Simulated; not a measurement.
# BiBr3 (model cell, started as ReO3 type): a soft mode frozen in, part 3 of 3

Which phase does BiBr3 (model cell, started as ReO3 type) fall into along its unstable mode, and how much energy does it gain?

DFT PBEsol, scalar-relativistic, plane waves, PAW.

So far. Step 4 (The mode frozen in, largest atomic shift 0.08 Å): The run ends at a pressure of 0.24 GPa, with forces up to 0.098 eV/Å. Step 5 (Energy along the mode, all amplitudes (two of the runs …): The lowest of the steps tried is at 0.08 Å, 1.67 meV/atom below the parent; the bottom of the well need not coincide with a step. The relaxed cell has a = 5.586, c = 5.871 Å (conventional setting).

The structure was built from a prototype and need not be the compound's stable phase.

In doubt: the program warns that the response may not be converged on this k-mesh, which bears on the force constants and all frequencies.

## (7) Modes of the new phase

A relaxed structure may still be a saddle point, so its zone-centre modes are computed. The response to a homogeneous field gives the Born charges and the dielectric tensor, and its change with displacement the Raman tensors.

input.yaml

```yaml
crystal:
  lattice:
    - [5.5859778287, 0.0, 0.0]
    - [0.0, 5.871363132, 0.0]
    - [0.0, 0.0, 5.5859778287]
  atoms:
    - { symbol: Bi, position: [0.0, 0.0514368687, 0.0] }
    - { symbol: Br, position: [0.5, -0.0370900794, 0.0] }
    - { symbol: Br, position: [0.0, 0.4998746817, 0.0] }
    - { symbol: Br, position: [0.0, -0.0370900794, 0.5] }
kpoints:
  mp_grid: { grid: [6, 6, 6] }
hamiltonian:
  xc: pbesol
scf:
  occupations: { method: fixed }
output:
  eigenvalues: true
phonons:
  method: dfpt
  dielectric: true
  rigid_motions: translations
  raman: true
```

Launch:

```sh
$ dft run input.yaml --threads 4 --pin off --max-ram 7168MiB --backend cpu --events-out ev --progress --plain --runs-dir out
```

Numbers of over 12 decimals in the logs are rounded to 6 here.

The log of the run:

```text
[...]
Crystal: 4 atoms, lattice volume = 183.205 Å³
Basis set: ecut = 420 eV, 3591 PW (Γ), exchange–correlation on 80×80×80 points (8 copies of the dense FFT grid, shifted against one another)
Bands: 22, of which v1, the nominal top of the filled ones, is band 18 counted from 1 (17 counted from 0)
Symmetry: 8 space group operations
k-points: 112 of 216 (irreducible under 1 space group operation, time reversal used)
[...]
SCF iter   1: F=—  HF=-20453.806364 eV  |F-HF|=—  |Δ(HF+E_count)|=         —  Δρ=2.06e-3  dr2=1.09e-2  ethr=1.77e-3  ⟨swp⟩=5.1  Hψ=10637  notcnv=0  defer=207
[...]
SCF iter   9: F=-20453.809032 eV  HF=-20453.809032 eV  |F-HF|=3.64e-12  |Δ(HF+E_count)|=  5.46e-11  Δρ=8.97e-8  dr2=2.51e-11  ethr=1.00e-12  ⟨swp⟩=13.2  Hψ=19428  notcnv=0
SCF 1 converged in 9 iterations: F = -20453.809032 eV  dr2 = 2.51e-11
[...]
Bands: 19, of which v1, the nominal top of the filled ones, is band 18 counted from 1 (17 counted from 0)
k-points: 75
[...]
Eigensolver: Dense (75 Hₖ)
SCF iter   1: F=—  HF=-20453.803964 eV  |F-HF|=—  |Δ(HF+E_count)|=         —  Δρ=8.29e-5  dr2=7.98e-6  ethr=1.00e-1
[...]
SCF iter   6: F=-20453.803965 eV  HF=-20453.803965 eV  |F-HF|=1.16e-10  |Δ(HF+E_count)|=  2.55e-10  Δρ=1.25e-7  dr2=7.33e-11  ethr=1.64e-12
SCF 1 converged in 6 iterations: F = -20453.803965 eV  dr2 = 7.33e-11
[...]
WARN: field response: the Raman tensors and χ⁽²⁾ stand inside a basis, whose 10×10×10 points do not settle the susceptibility there: take them as unconverged, whatever they are read to err by, and compare with a denser kpoints.mp_grid
WARN: field response: inside a basis, on 10×10×10 points, no mesh in reach settles it: take ε∞, Z* and everything formed from them with what they may err, as stated (eps_inf_uncertainty, zstar_uncertainty_e), and compare with field_mesh: kpoints on a denser kpoints.mp_grid
[...]
SCF converged after 9 iterations
Free energy (F): -20453.809032 eV
[...]
Internal energy: -20453.809032 eV  (E = F + TS)
E sigma→0 (E₀):  -20453.809032 eV
Fermi energy:    0.524679 eV
[...]
--- Band table (eV; the first three rows and the last of 112) ---
  k-point 0: bands = [... 14 lower, -0.4098, -0.3697, -0.2738, -0.2738, 5.4558, 5.4558, 5.5370, 6.3918]
  k-point 1: bands = [... 14 lower, -0.3950, -0.3800, -0.3414, -0.2948, 4.9451, 5.4199, 5.6890, 6.5981]
  k-point 2: bands = [... 14 lower, -0.4207, -0.4109, -0.3860, -0.2979, 3.8021, 5.3664, 5.7592, 6.8872]
  k-point 111: bands = [... 14 lower, 0.0816, 0.0816, 0.3257, 0.5228, 1.9577, 1.9577, 2.4564, 7.0738]
[...]
k mesh reduced under 1 symmetry operation, with k and −k counted as one. Each operation leaves every solved perturbation unchanged. A smaller set is not considered because the run solves the response to a homogeneous field
  ASR residual: 2.309e-4 → 0.000e0 eV/Å²; symmetrization residual: 2.658e-5 eV/Å²
  ASR residual per site (eV/Å²): 8.44e-5 8.29e-5 2.31e-4 8.29e-5
[...]
ε∞ (high-frequency dielectric tensor):
        6.869984    -0.000000     0.000000
       -0.000000     5.155908     0.000000
        0.000000     0.000000     6.869984
  ε⁰ (static dielectric tensor: ions relaxed, cell fixed):
      766.841574     0.000000    -0.000000
        0.000000     8.433782    -0.000000
       -0.000000    -0.000000   766.841574
  ε⁰ − ε∞ (ionic part):
      759.971590     0.000000    -0.000000
        0.000000     3.277874    -0.000000
       -0.000000    -0.000000   759.971590
[...]
Born effective charges Z* (e; rows j = field, columns β = displacement):
    site 0:
         6.73953   -0.00000    0.00000
        -0.00000    4.52041    0.00000
         0.00000    0.00000    6.73953
    site 1:
        -6.27710   -0.00000    0.00000
        -0.00000   -0.29481    0.00000
         0.00000    0.00000   -0.31883
    site 2:
        -0.14360   -0.00000    0.00000
         0.00000   -3.93079    0.00000
         0.00000    0.00000   -0.14360
    site 3:
        -0.31883    0.00000    0.00000
        -0.00000   -0.29481    0.00000
         0.00000    0.00000   -6.27710
  Z* charge neutrality: 3.744e-2 e pre-enforcement
[...]
optical modes at Γ without the LO–TO term, one row a degenerate level:
      ω (cm⁻¹)  modes    IR ((D/Å)²/amu)  static Raman (Å⁴/amu)  depolarisation
          7.28      2             6.4961                 2.7104           0.750
         23.01      2             1.3218               162.1854           0.750
         41.64      1             0.0000               270.5596           0.750
         58.14      1             0.1002               708.6054           0.184
         67.23      2            25.0346                24.1285           0.750
        162.68      1             6.6670              5060.3218           0.195
  optical modes at Γ + LO–TO along q̂ = [1.0000, 0.0000, 0.0000]:
      ω (cm⁻¹)  modes    IR ((D/Å)²/amu)  static Raman (Å⁴/amu)  depolarisation
          7.28      1             3.2480                 1.3552           0.750
         20.23      1             0.0048                46.4153           0.750
         23.01      1             0.6609                81.0927           0.750
         33.19      1             0.0576                21.1309           0.750
         41.64      1             0.0000               270.5596           0.750
         58.14      1             0.1002               708.6054           0.184
         67.23      1            12.5173                12.0643           0.750
        162.68      1             6.6670              5060.3218           0.195
        177.28      1            16.3638                34.8237           0.750
  optical modes at Γ + LO–TO along q̂ = [0.0000, 1.0000, 0.0000]:
      ω (cm⁻¹)  modes    IR ((D/Å)²/amu)  static Raman (Å⁴/amu)  depolarisation
          7.28      2             6.4961                 2.7104           0.750
         23.01      2             1.3218               162.1854           0.750
         41.64      1             0.0000               270.5596           0.750
         59.30      1             0.0365               683.0677           0.309
         67.23      2            25.0346                24.1285           0.750
        203.98      1             6.7308              2574.5824           0.129
  optical modes at Γ + LO–TO along q̂ = [0.0000, 0.0000, 1.0000]:
      ω (cm⁻¹)  modes    IR ((D/Å)²/amu)  static Raman (Å⁴/amu)  depolarisation
          7.28      1             3.2480                 1.3552           0.750
         20.23      1             0.0048                46.4153           0.750
         23.01      1             0.6609                81.0927           0.750
         33.19      1             0.0576                21.1309           0.750
         41.64      1             0.0000               270.5596           0.750
         58.14      1             0.1002               708.6054           0.184
         67.23      1            12.5173                12.0643           0.750
        162.68      1             6.6670              5060.3218           0.195
        177.28      1            16.3638                34.8237           0.750
```

Elapsed: 17 min, on 4 threads of Arm Neoverse N1, shared host; peak memory 2.1 GiB.

Numbers from this step:

* sum-rule residual before enforcement: 2.31e-4 eV/Å²
* miss of the charge sum rule: 0.03744 e
* estimated error of the dielectric tensor: 0.1576
* estimated error of the Born charges: 0.5291 e
* point group: 4mm
* highest optical mode at the zone centre (no LO-TO term): 162.7 cm⁻¹
* lowest optical zone-centre mode: 7.28 cm⁻¹
* mean high-frequency dielectric constant: 6.299
* largest Born charge (third of the trace): 6.000 e
* mean static dielectric constant: 514.0
* top of the zone-centre spectrum with the field: 204.0 cm⁻¹

Without the LO-TO term. Patterns of degenerate modes are one choice out of their space. The modes at Γ (shares of kinetic energy by element, %):

```tsv
mode	frequency (cm⁻¹)	symmetry	Bi %	Br %
1	0.0	acoustic	47	53
2	0.0	acoustic	47	53
3	0.0	acoustic	47	53
4	7.3	E	23	77
5	7.3	E	23	77
6	23.0	E	23	77
7	23.0	E	23	77
8	41.6	B1	0	100
9	58.1	A1	27	73
10	67.2	E	8	92
11	67.2	E	8	92
12	162.7	A1	27	73
```

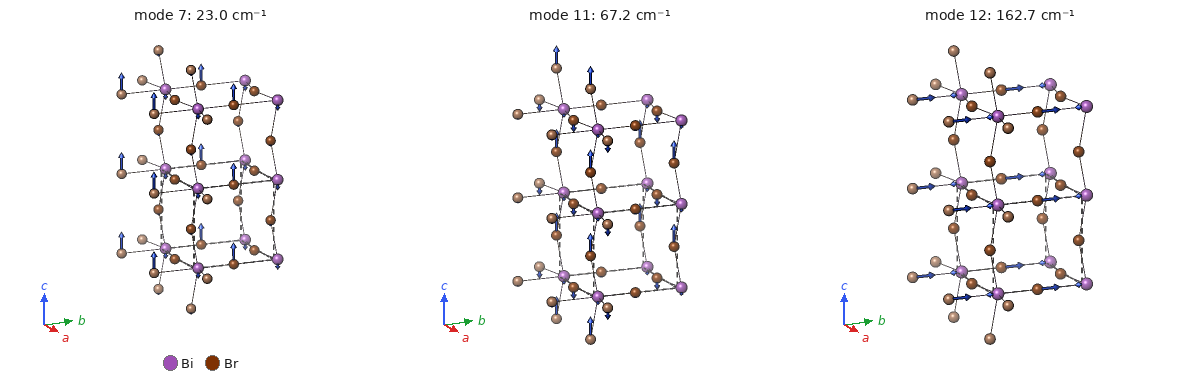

Displacement patterns of modes 7, 11 and 12 at Γ; arrows are exaggerated. 1×1×2 cells are drawn. Some periodic images of atoms are drawn too.

High-frequency dielectric tensor, which the program warns is not settled by the k meshes in reach. Tensor:

```tsv
	x	y	z
x	6.87	0	0
y	0	5.156	0
z	0	0	6.87
```

Static dielectric tensor, which the program warns is not settled by the k meshes in reach. Tensor:

```tsv
	x	y	z
x	766.8	0	0
y	0	8.434	0
z	0	0	766.8
```

Optical modes at the zone centre, without and with the macroscopic field of the longitudinal modes; each column is sorted by frequency, so a row need not hold one and the same mode. Modes with and without the field, by row:

```tsv
rank among optical modes	no field (cm⁻¹)	q along (1, 0, 0) (cm⁻¹)	q along (0, 1, 0) (cm⁻¹)
1	7.3	7.3	7.3
2	7.3	20.2	7.3
3	23	23	23
4	23	33.2	23
5	41.6	41.6	41.6
6	58.1	58.1	59.3
7	67.2	67.2	67.2
8	67.2	162.7	67.2
9	162.7	177.3	204
```

Born charge (rows field, columns displacement) (e), principal values of the symmetric part by kind of site:

```tsv
atom	atoms with these values	low	middle	high	mean
Bi1	1	4.52	6.74	6.74	6.00
Br2	2	-6.28	-0.32	-0.29	-2.30
Br3	1	-3.93	-0.14	-0.14	-1.41
```

In full for Br3:

```
-0.14  0.00  0.00
 0.00 -3.93  0.00
 0.00  0.00 -0.14
```

Transverse modes. Infrared lines, with heights relative to the strongest:

```tsv
position (cm⁻¹)	label	relative intensity
7	E	26
23	E	5.3
42	B1	0.0
58	A1	0.4
67	E	100
163	A1	27
```

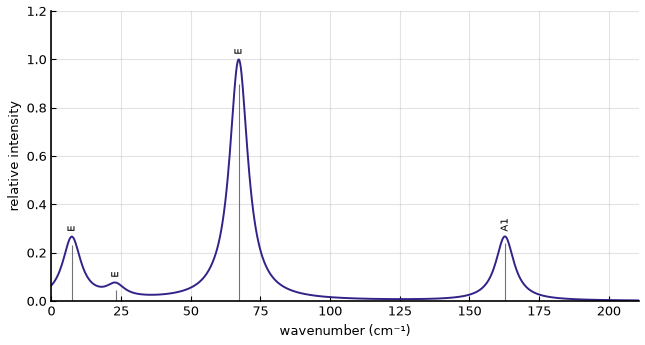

The infrared spectrum, broadened with Lorentzians of width 8 cm⁻¹; bars mark the lines.

Activity x (w_L - w)^4 (n + 1)/w, 532 nm, 300 K; the log calls the Raman tensors unconverged in the k mesh, so the heights are rough; the tensors are static ones, while 532 nm light lies above the computed direct gap, where resonance would change the heights; modes without the macroscopic field alone. Raman lines, with heights relative to the strongest:

```tsv
position (cm⁻¹)	label	relative intensity
7	E	16
23	E	100
42	B1	53
58	A1	74
67	E	1.9
163	A1	83
```

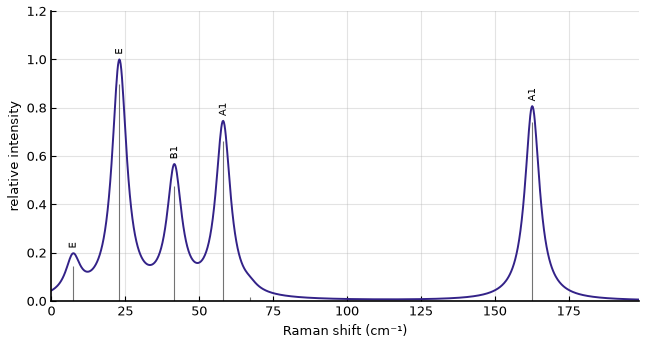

The Raman spectrum, broadened with Lorentzians of width 6 cm⁻¹; bars mark the lines.

Before it was imposed, the acoustic sum rule was missed by 2.3e-4 eV/Å² and the charge sum rule by 0.037 e. The charge miss is large and points to the mesh or the basis. The lowest optical mode is real, 7.3 cm⁻¹.

The log warns of the k mesh: “the force constants stand on the 6×6×6 k-mesh, whose period is 9.32 times the interband length at k = (-0.5000, -0.5000, -0.5000), direct gap 1.435 eV, under 14: take them and everything formed from them as unconverged”.

## (8) Summary of results

| Property | Result |
| --- | --- |
| unstable mode of the parent | q = (0, 0, 0), 54i cm⁻¹ |
| depth at the lowest point sampled | 1.67 meV/atom |
| largest atomic shift at that point | 0.08 Å |
| space group reached (within 0.01 Å) | P4mm |
| energy gained over the parent (first relaxation, on the mesh of the frozen mode) | 10.2 meV/atom |
| volume per atom, phase reached | 45.8 Å³ |
| gap on the k-mesh, phase reached | 1.43 eV |
| lowest optical zone-centre mode, phase reached | 7.3 cm⁻¹ |
| highest optical mode at the zone centre (no LO-TO term), phase reached | 163 cm⁻¹ |

In words: Along this mode the structure falls into P4mm, 10.2 meV/atom below the parent. At the parent's cell the well is 1.667 meV/atom deep on the steps tried, with its lowest point at a shift of 0.08 Å. Relaxing atoms and cell changes the gain by +8.53 meV/atom against the lowest step (energies at zero smearing). Most of the total comes from this relaxation. The new phase has no imaginary mode at the zone centre of its cell; other wavevectors were not checked. Of the 6 patterns followed to their end from this parent, this one ends 2.21 meV/atom above the lowest, R3m. Each path keeps the symmetry of its pattern, so a lower phase may lie along a pattern not tried. With the field response the log warns that the k mesh is coarse for the force constants too, so the frequencies may not be converged. The q mesh is too sparse to interpolate, so only the solved wavevectors are given. In at least one run the field response is not settled by the k meshes in reach, so its dielectric tensor, Born charges and longitudinal modes are rough. The program warns that the Raman tensors are not converged in the k mesh, so the intensities are rough. An optical mode within 15 cm⁻¹ of zero is at the mercy of small errors in the force constants, and even its sign is uncertain. Spin-orbit coupling is left out, which can matter for the heavy elements here. The starting cell was built on a prototype and not taken from a measurement, so the phase need not exist.

[Logs are printed without paths, hosts, clocks, repeated set-up lines and the standing remarks that a program may print on its own settings, such as how far it seeks lower states.]

[Hosts, paths, dates, database ids (printed as entryN), source tags and the programs' standing remarks are cut or masked in the printed files.]
